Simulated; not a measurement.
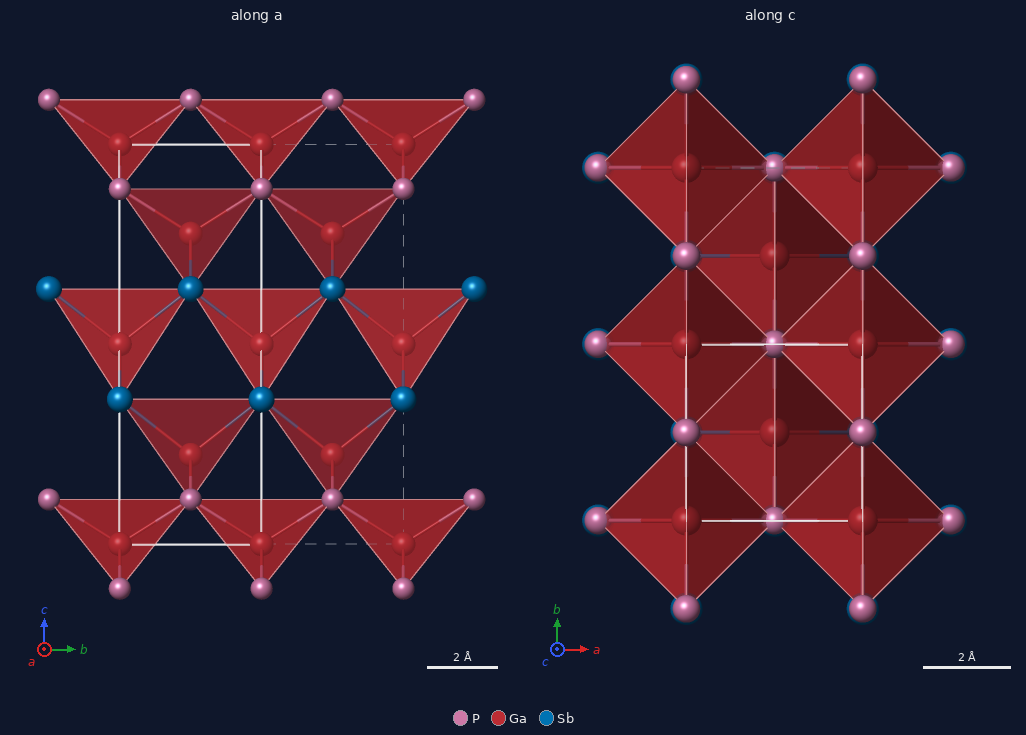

Polyhedral representation of a periodic structure, projected along the a axis and along the c axis. Solid lines give the conventional unit cell, repeated here 1×2×1 times. Some atoms of the next cells are drawn as well.

Ga₂SbP, space group P-4m2 (No. 115), a = 4.10 Å, b = 4.10 Å, c = 11.56 Å, α = 90.00°, β = 90.00°, γ = 90.00°.

Computed with difference of finished runs, DFT, r2SCAN, plane waves, PAW. Settings: a kinetic-energy cutoff of 500 eV.

### Predict the gap.

A semiconductor at this level, with a gap of 0.63 eV.

The model was built from a structure type filled with these elements by a generator (whether the compound takes this form wasn't checked). Earlier steps of the study may have refined or changed the cell and positions. An electronic-structure calculation with the program was run on it.
